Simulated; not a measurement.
**Two runs on Pb**

System: Pb (Fm-3m, 1 atom in the cell).
Method of run A: DFT PBE, scalar-relativistic, plane waves, PAW, no spin polarisation.

Text and figures count atoms from 1; the logs count them from 0 in places.

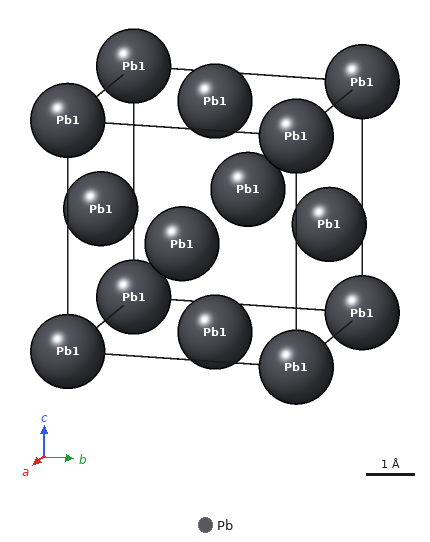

The input geometry (spheres-only view of the cell 4 times as large as that of the calculation, set on its symmetry axes, seen slightly off an axis; atoms are numbered from 1 in the order of the input).

Input file, run A:
```yaml
crystal:
  lattice:
    - [0.0, 2.4882806273, 2.4882806273]
    - [2.4882806273, 0.0, 2.4882806273]
    - [2.4882806273, 2.4882806273, 0.0]
  atoms:
    - { symbol: Pb, position: [0.0, 0.0, 0.0] }
basis:
  ecutwfc: 600
  ecutrho_ratio: 5
kpoints:
  mp_grid: { grid: [14, 14, 14] }
hamiltonian:
  xc: pbe
scf:
  occupations: { method: gaussian, width: 0.05 }
output:
  forces: true
  stress: true
  eigenvalues: true
```

Hardware: 2 threads of an Arm (aarch64) CPU, shared host.

Output, shortened to warnings, some set-up lines, iterations and results (run A):
```
Basis set: ecut = 600 eV, 965 PW (Γ), exchange–correlation on 64×64×64 points (8 copies of the dense FFT grid, shifted against one another)
Symmetry: 48 space group operations
k-points: 104 of 2744
Initial density: superposition of atomic densities (neutral atoms: chi_scale 0, normalization atom), corrected by the library's trained network
[...]
SCF iter   1: F=—  HF=-11906.413640 eV  |F-HF|=—  |Δ(HF+E_count)|=         —  Δρ=7.16e-4  dr2=6.06e-5  ethr=1.77e-3  ⟨swp⟩=5.9  Hψ=7726  notcnv=0
SCF iter   2: F=—  HF=-11906.413218 eV  |F-HF|=—  |Δ(HF+E_count)|=   4.22e-4  Δρ=4.93e-4  dr2=2.69e-5  ethr=4.33e-7  ⟨swp⟩=2.3  Hψ=2869  notcnv=0  defer=4
SCF iter   3: F=—  HF=-11906.413242 eV  |F-HF|=—  |Δ(HF+E_count)|=   2.38e-5  Δρ=1.34e-4  dr2=6.30e-6  ethr=1.92e-7  ⟨swp⟩=2.0  Hψ=1847  notcnv=0  defer=4
SCF iter   4: F=—  HF=-11906.413241 eV  |F-HF|=—  |Δ(HF+E_count)|=   1.25e-6  Δρ=4.56e-5  dr2=8.50e-7  ethr=4.50e-8  ⟨swp⟩=2.4  Hψ=1876  notcnv=0  defer=4
SCF iter   5: F=-11906.413241 eV  HF=-11906.413241 eV  |F-HF|=5.10e-9  |Δ(HF+E_count)|=   2.38e-7  Δρ=6.24e-6  dr2=8.67e-9  ethr=6.07e-9  ⟨swp⟩=2.0  Hψ=1822  notcnv=0  defer=4
SCF iter   6: F=-11906.413241 eV  HF=-11906.413241 eV  |F-HF|=3.78e-10  |Δ(HF+E_count)|=  8.79e-10  Δρ=8.49e-7  dr2=3.21e-10  ethr=6.20e-11  ⟨swp⟩=3.6  Hψ=5348  notcnv=0
SCF 1 converged in 6 iterations: F = -11906.413241 eV  dr2 = 3.21e-10
SCF converged after 6 iterations
Free energy (F): -11906.413241 eV
Harris-Foulkes:  -11906.413241 eV  (|F-HF|=3.78e-10)
Internal energy: -11906.412434 eV  (E = F + TS)
E sigma→0 (E₀):  -11906.412837 eV
Entropy (-TS):   -0.000807 eV (-0.807 meV/atom)
Fermi energy:    10.766647 eV
--- Per-component energies (eV) ---
  E_band       = -39.864457
  E_kinetic    = 288.927720
  E_local      = -1025.747794  (includes V_loc(G=0)·N_el)
  E_nonlocal   = 349.470810
  E_hartree    = 407.296863
  E_xc         = -220.824829
  E_vxc        = -132.546982  (∫ρ·V_xc dr)
  E_paw        = -10405.441075  (= ΣΔE_a)
  E_vpaw       = -334.561223  (= ΣTr[D̂ρ^β])
  E_aug_tail   = -0.000000  (compensation charges beyond the density's cutoff)
  E_ewald      = -1300.094128
  E_smearing   = -0.000807  (= −TS)
  E_closure    = -0.000000  (closes the sum)
  Σ components = -11906.413241   (vs F -11906.413241, Δ=0.00e0)
--- Forces (eV/Å), atoms counted from 1 ---
  atom   1  Pb     0.00000000     0.00000000     0.00000000
  max |Σ_I F_I| component: 7.40e-32 eV/Å
--- Stress (GPa, compression-positive) ---
        1.648037      -0.000000      -0.000000
        0.000000       1.648037       0.000000
        0.000000       0.000000       1.648037
  P = ⅓ Tr σ = 1.6480 GPa (16.480 kbar)
```

For run B the input was changed thus:
```diff
-    - [0.0, 2.4882806273, 2.4882806273]
-    - [2.4882806273, 0.0, 2.4882806273]
-    - [2.4882806273, 2.4882806273, 0.0]
+    - [0.0, 2.475, 2.475]
+    - [2.475, 0.0, 2.475]
+    - [2.475, 2.475, 0.0]
```

Predict how the results change.

With the same functional and potentials, run B lies 6.2 meV per atom higher. The pressure goes from 1.65 to 2.43 GPa. The volume per atom goes from 30.81 to 30.32 Å³. The cell is scaled evenly with the atoms at fixed fractional positions, so −ΔP/Δ ln V estimates the bulk modulus midway between the two volumes: about 49 GPa. The number of SCF iterations is the same.

Output, shortened to warnings, some set-up lines, iterations and results (run B):
```
Basis set: ecut = 600 eV, 965 PW (Γ), exchange–correlation on 64×64×64 points (8 copies of the dense FFT grid, shifted against one another)
Symmetry: 48 space group operations
k-points: 104 of 2744
Initial density: superposition of atomic densities (neutral atoms: chi_scale 0, normalization atom), corrected by the library's trained network
[...]
SCF iter   1: F=—  HF=-11906.407354 eV  |F-HF|=—  |Δ(HF+E_count)|=         —  Δρ=6.74e-4  dr2=5.56e-5  ethr=1.77e-3  ⟨swp⟩=5.9  Hψ=7736  notcnv=0
SCF iter   2: F=—  HF=-11906.407002 eV  |F-HF|=—  |Δ(HF+E_count)|=   3.52e-4  Δρ=5.31e-4  dr2=3.21e-5  ethr=3.97e-7  ⟨swp⟩=2.4  Hψ=3001  notcnv=0  defer=4
SCF iter   3: F=—  HF=-11906.407018 eV  |F-HF|=—  |Δ(HF+E_count)|=   1.57e-5  Δρ=1.08e-4  dr2=1.87e-6  ethr=2.30e-7  ⟨swp⟩=2.0  Hψ=1696  notcnv=0  defer=4
SCF iter   4: F=—  HF=-11906.407020 eV  |F-HF|=—  |Δ(HF+E_count)|=   2.05e-6  Δρ=3.09e-5  dr2=3.13e-7  ethr=1.33e-8  ⟨swp⟩=2.0  Hψ=1305  notcnv=0  defer=4
SCF iter   5: F=-11906.407020 eV  HF=-11906.407020 eV  |F-HF|=1.88e-8  |Δ(HF+E_count)|=   1.11e-7  Δρ=7.70e-6  dr2=1.57e-8  ethr=2.23e-9  ⟨swp⟩=2.2  Hψ=1804  notcnv=0  defer=4
SCF iter   6: F=-11906.407020 eV  HF=-11906.407020 eV  |F-HF|=6.11e-10  |Δ(HF+E_count)|=   8.14e-9  Δρ=1.22e-6  dr2=5.07e-10  ethr=1.12e-10  ⟨swp⟩=3.9  Hψ=5048  notcnv=0
SCF 1 converged in 6 iterations: F = -11906.407020 eV  dr2 = 5.07e-10
SCF converged after 6 iterations
Free energy (F): -11906.407020 eV
Harris-Foulkes:  -11906.407020 eV  (|F-HF|=6.11e-10)
Internal energy: -11906.406261 eV  (E = F + TS)
E sigma→0 (E₀):  -11906.406641 eV
Entropy (-TS):   -0.000759 eV (-0.759 meV/atom)
Fermi energy:    11.011299 eV
--- Per-component energies (eV) ---
  E_band       = -36.738636
  E_kinetic    = 289.170617
  E_local      = -1015.086894  (includes V_loc(G=0)·N_el)
  E_nonlocal   = 349.483825
  E_hartree    = 403.504610
  E_xc         = -220.929536
  E_vxc        = -132.691730  (∫ρ·V_xc dr)
  E_paw        = -10405.478567  (= ΣΔE_a)
  E_vpaw       = -334.622762  (= ΣTr[D̂ρ^β])
  E_aug_tail   = -0.000000  (compensation charges beyond the density's cutoff)
  E_ewald      = -1307.070316
  E_smearing   = -0.000759  (= −TS)
  E_closure    = -0.000000  (closes the sum)
  Σ components = -11906.407020   (vs F -11906.407020, Δ=0.00e0)
--- Forces (eV/Å), atoms counted from 1 ---
  atom   1  Pb    -0.00000000     0.00000000     0.00000000
  max |Σ_I F_I| component: 9.04e-32 eV/Å
--- Stress (GPa, compression-positive) ---
        2.427640       0.000000      -0.000000
        0.000000       2.427640       0.000000
       -0.000000      -0.000000       2.427640
  P = ⅓ Tr σ = 2.4276 GPa (24.276 kbar)
```

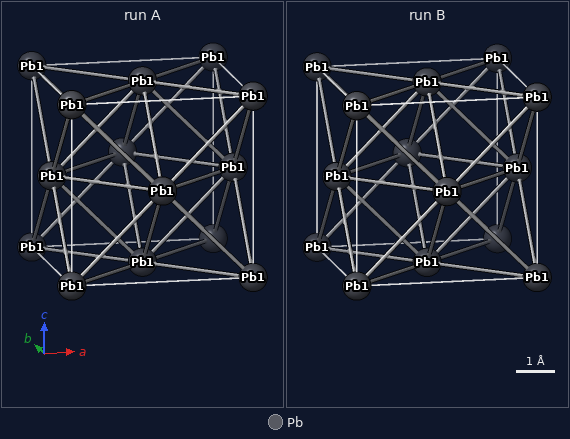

The two input geometries at one scale (ball-and-stick view of the cell 4 times as large as that of the calculation, set on its symmetry axes, seen slightly off an axis). The atoms keep their places relative to the cell (all moves are under 0.005 Å). Cell: a = b = c 4.977 → 4.950 Å (−0.5 %). Volume −1.6 %. Among the contacts that change: Pb1–Pb1 3.519 → 3.500 Å.

The two runs side by side:

| quantity | run A | run B |
| --- | --- | --- |
| outcome | converged | converged |
| free energy per atom (eV) | −11906.4132 | −11906.4070 |
| energy per atom, smearing taken to zero (eV) | −11906.4128 | −11906.4066 |
| gap on the mesh (eV) | 0.00 | 0.00 |
| pressure (GPa) | 1.65 | 2.43 |
| volume per atom (Å³) | 30.81 | 30.32 |
| largest force (eV/Å) | 0.000 | 0.000 |
| SCF iterations | 6 | 6 |
| irreducible k-points | 104 | 104 |
| plane waves at Γ | 965 | 965 |
| wall time (shared host) | 3 s | 3.1 s |

For both runs: Spin–orbit coupling is left out, which matters for Pb.
